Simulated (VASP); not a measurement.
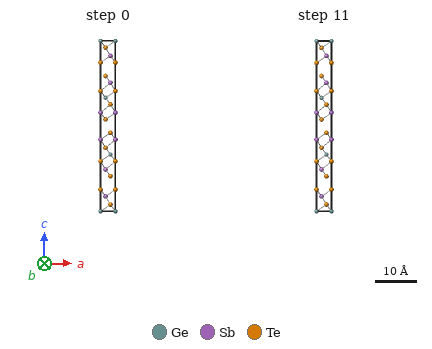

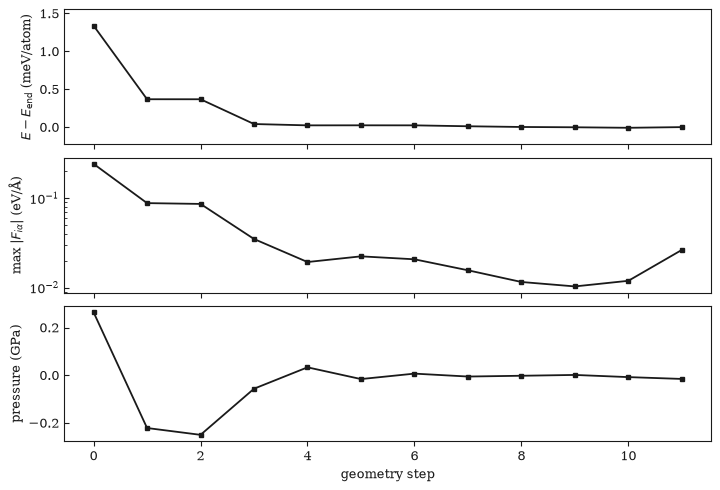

First and last geometry of a relaxation of solid GeSb2Te4 (a generated structure, set up in R-3m), with the history of the run. Style: ball-and-stick. Shown: the conventional cell (3 times the calculation's cell), along the b axis. Lengths and directions refer to the drawn axes.

The run lets cell and atoms move.

Level of theory: Kohn-Sham DFT of a periodic cell, PBE, VASP PAW PBE potentials, recommended (VASP 6.6.1).

The input:
```
  PREC = Accurate
  ENCUT = 520
  EDIFF = 1E-6
  ISMEAR = 0
  SIGMA = 0.1
  LREAL = F
  LASPH = T
  NELM = 120
  ALGO = Normal
  ISIF = 3
  LWAVE = F
  LCHARG = F
  GGA = PE
  IBRION = 2
  NSW = 90
  EDIFFG = -0.01
  KPAR = 4
```

Command:
```bash
cat potpaw_PBE.64/Ge_d/POTCAR potpaw_PBE.64/Sb/POTCAR potpaw_PBE.64/Te/POTCAR > POTCAR
mpirun -np 4 vasp_std > vasp.out
```

Question: Read the history and describe the run.

Answer: The run was cut off at its time limit before the relaxation converged, so the last structure is only a point on the way. After 11 geometry steps the energy has fallen by 1.3 meV per atom. Largest force component: 0.24 eV/Å at the start, 0.026 eV/Å at the end. The pressure goes from 0.26 to −0.02 GPa. The largest moves relative to the cell, 0.027 Å, are those of Te atoms. By element the largest moves are Te 0.027 Å, Sb 0.014 Å. Ge stays in place. Cell: a = b 4.300 → 4.304 Å (+0.1 %), c 42.564 → 42.530 Å (−0.1 %). Volume +0.1 %. Among the contacts that change: Sb–Te 3.225 → 3.200 Å, Sb–Te 2.999 → 3.017 Å, Ge–Te 2.998 → 3.015 Å. The space group stays R-3m (No. 166).

The PBE cell relaxation behind this (7 atoms in its input) was stopped at its time limit after 75 min of wall time on 4 MPI ranks of Intel Xeon 6975P-C (Granite Rapids). The host was shared, so the time is rough.
